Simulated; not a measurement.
# H₈N₂OSi₂: what the fields show

Input

```
crystal:
  periodic: [false, false, false]
  atoms:
    - {symbol: N, position_ang: [-1.452177, 1.195553, 0.663870]}
    - {symbol: Si, position_ang: [-0.904443, 0.639102, -0.891631]}
    - {symbol: Si, position_ang: [0.882334, -0.838585, -0.480849]}
    - {symbol: N, position_ang: [0.573035, -1.302745, 1.135340]}
    - {symbol: O, position_ang: [2.390281, -0.191599, -0.697730]}
    - {symbol: H, position_ang: [-0.809083, 1.719914, 1.237650]}
    - {symbol: H, position_ang: [-2.371143, 1.608038, 0.722940]}
    - {symbol: H, position_ang: [-2.062000, -0.076680, -1.497825]}
    - {symbol: H, position_ang: [-0.525994, 1.725368, -1.850251]}
    - {symbol: H, position_ang: [0.920622, -1.984351, -1.426928]}
    - {symbol: H, position_ang: [0.982077, -2.098912, 1.594299]}
    - {symbol: H, position_ang: [-0.242715, -0.945358, 1.606514]}
    - {symbol: H, position_ang: [2.639505, 0.515655, -0.100699]}
basis:
  gaussian: {orbitals: def2-TZVPP}
hamiltonian: {xc: pbe0, dispersion: d4}
output: {orbitals: {seedname: orbitals}}
```

Command:

```sh
dft run in.yaml --threads 4 --pin off --events-out ev --progress --plain --max-ram 10444MiB
```

Geometry: PBE0-D4/def2-TZVP.

Method: RKS PBE0-D4/def2-TZVPP.

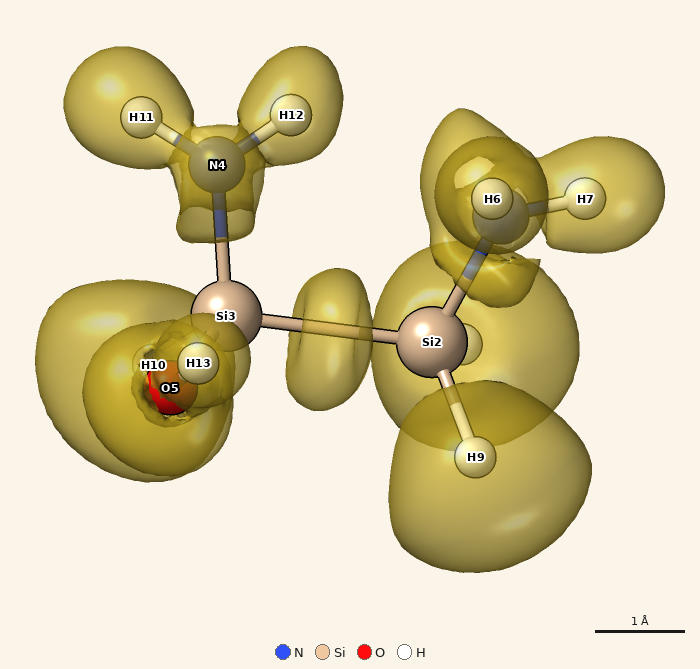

Figure 1. Isosurface of the ELF at 0.8 (yellow), seen across its widest extent. Only the valence region is drawn (cores and ρ < 0.01 e/Å³ removed).

**Describe the localisation domains.**

At this value the surface marks out one region between bonded Si–Si atoms (shared pairs), three regions around hydrogen nuclei, two joined regions spread over several atoms (H, N), in which their bonds and any lone pairs are merged and one joined region spread over several atoms (H, O), in which their bonds and any lone pairs are merged. Profiles from the grid: Si–O (1.66 Å): the ELF peaks at about 0.90 between the atoms; a shared but strongly polarised pair. Si–N (1.71 Å): the ELF peaks at about 0.90 between the atoms: a polar covalent bond.

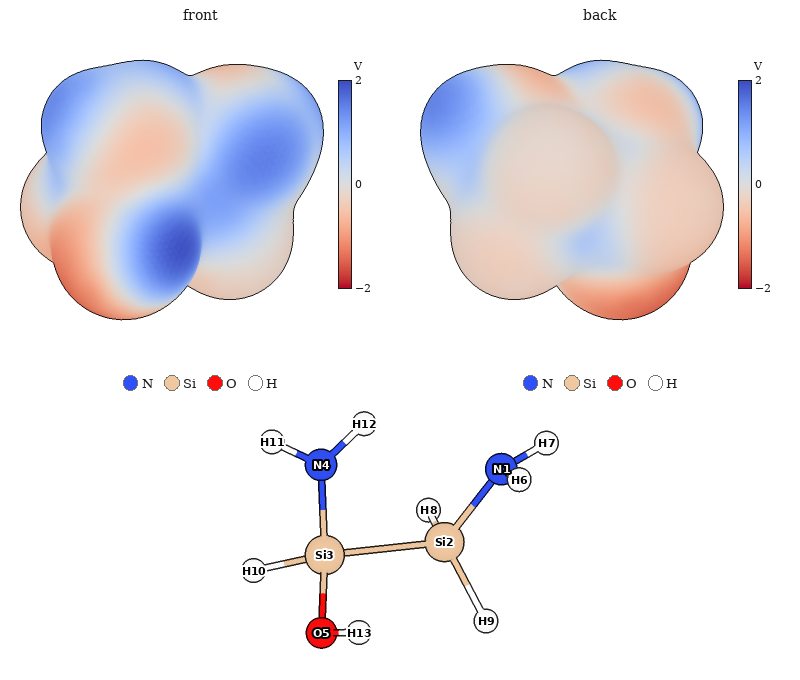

Figure 2. The electrostatic potential painted on the density surface at 0.001 e/bohr³, seen from the front and from behind; the colour scale runs from red (negative) to blue (positive). The bare structure is drawn below in the same view.

**Which sites attract a positive test charge, and which a negative one?**

A positive charge is drawn to the negative regions and a negative charge to the positive ones. The most negative region (about −1.4 V, or −32 kcal/mol for a unit charge) lies over O5, the most positive (about +1.9 V, or +44 kcal/mol for a unit charge) over H13. O5 is a likely acceptor of a hydrogen bond.

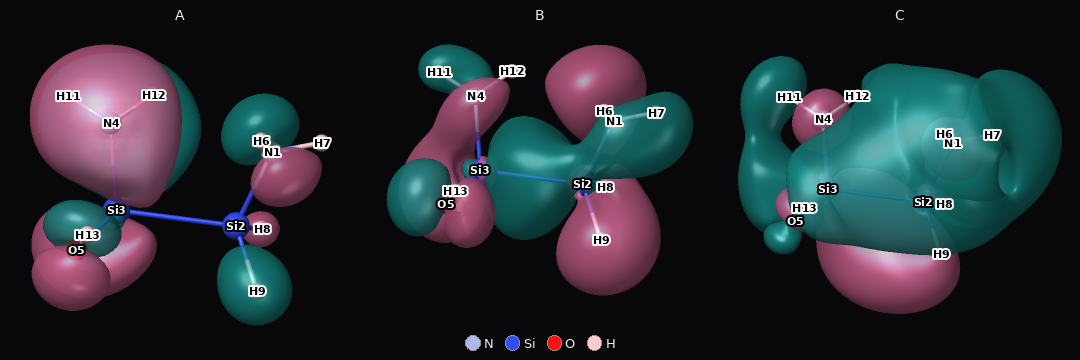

Figure 3. Three frontier orbitals at ±0.05 Å⁻³ᐟ² (teal and pink are the two phases), in no order.

**Which picture is the HOMO−1, the HOMO and the LUMO?**

A is the HOMO−1 (−7.52 eV). It lies mainly on N4 (about 65 %). B is the HOMO (−7.12 eV). It lies mainly on N1 (about 25 %), Si2 (about 25 %), Si3 (about 20 %), H9 (about 10 %) and O5 (about 10 %). C is the LUMO (−0.28 eV). By Hirshfeld shares it lies mainly on Si2 (about 30 %), Si3 (about 20 %), H6 (about 10 %), N1 (about 10 %) and H7 (about 5 %).

**What is the HOMO–LUMO gap?**

6.84 eV between the orbital energies.

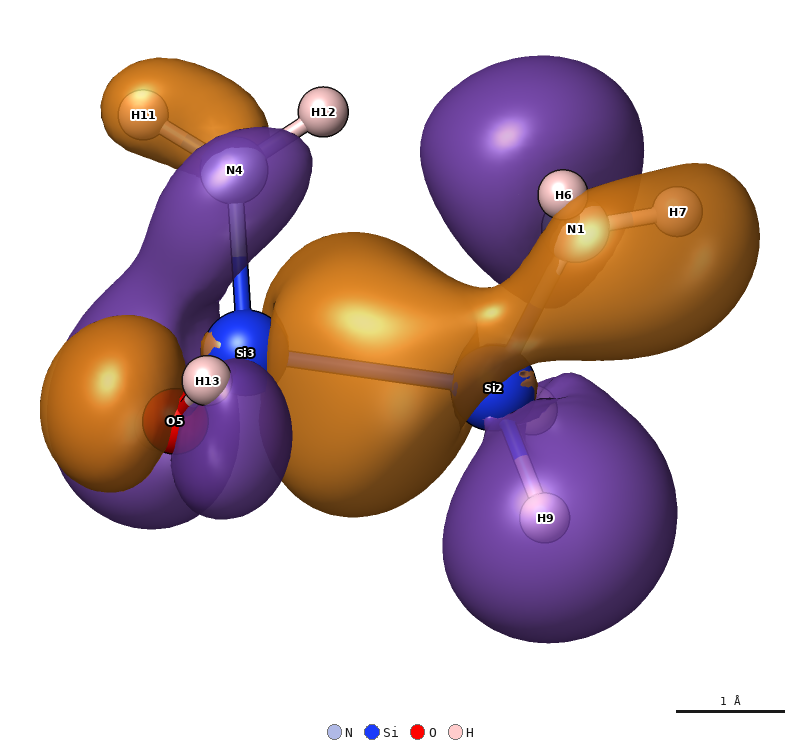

Figure 4. The HOMO at ±0.06 Å⁻³ᐟ² (orange and purple are the two phases), seen at a tilt.

**Describe this orbital and give its energy.**

It lies mainly on N1 (about 25 %), Si2 (about 25 %), Si3 (about 20 %), H9 (about 10 %) and O5 (about 10 %). Its energy is −7.12 eV.

Time and hardware: the PBE0-D4/def2-TZVPP single point behind this (13 atoms in its input) needed 1.4 s (wall time) on 4 threads of AMD EPYC 9R45. The host was shared with other jobs. The program was a development build.
